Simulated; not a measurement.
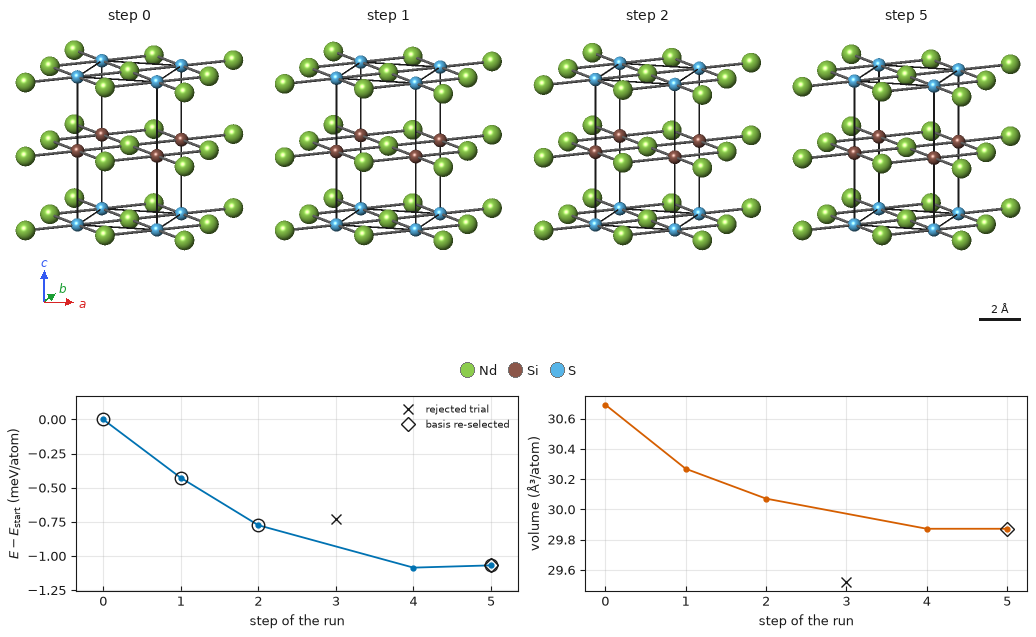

Frames of a relaxation of a crystal of Nd2SiS (a generated structure, set up in P4/mmm), marked on the history of the run. A ball-and-stick model of the cell of the calculation, seen slightly off an axis.

Level of theory: DFT PBE, scalar-relativistic, plane waves, PAW; 4f electrons in the core of a trivalent norm-conserving potential. Set-up: plane-wave cutoff 660 eV; k-point mesh 12 × 12 × 6; occupations gaussian; smearing width 0.1 eV; no spin polarisation; cell and atoms relaxed; force threshold 0.01 eV/Å; at most 80 steps.

**What happens along the run?**

No atom moves by more than 0.005 Å relative to the cell. The volume changes by −2.7 %, with a = b 4.073 → 4.076 Å (+0.1 %), c 7.401 → 7.191 Å (−2.8 %). Among the contacts that change: Nd–Nd 3.700 → 3.596 Å. The space group stays P4/mmm (No. 123). After 3 accepted moves (5 points after the start) the energy has fallen by 1.1 meV per atom. All forces vanish by symmetry, so only the cell relaxes. Pressure: −0.29 GPa at the start and 0.00 GPa at the end. The line search rejected the trial step at point 3 of the run. The SCF was repeated once at an unchanged geometry on a basis and grid sized afresh for the cell, which shifted the energy by less than 0.05 meV per atom at most. Cost: 2.8 min on 1 thread of Arm Neoverse V2, on a shared host, peak memory 0.7 GiB. From step 0 to 1: volume −1.4 %, energy −0.4 meV per atom. From step 1 to 2: volume −0.7 %, energy −0.3 meV per atom. From step 2 to 5: volume −0.7 %, energy −0.3 meV per atom.

| step | E − E(0), meV/atom | pressure, GPa | volume, Å³/atom | note |
| --- | --- | --- | --- | --- |
| 0 | 0.00 | -0.29 | 30.693 |  |
| 1 | -0.43 | 0.14 | 30.269 |  |
| 2 | -0.77 | 0.14 | 30.072 |  |
| 3 | -0.72 | 0.02 | 29.518 | rejected |
| 4 | -1.08 | 0.00 | 29.873 |  |
| 5 | -1.07 | 0.00 | 29.873 | same geometry, new basis |

Limits of the set-up: layers or molecules are held without a dispersion correction, so their spacing is unreliable.
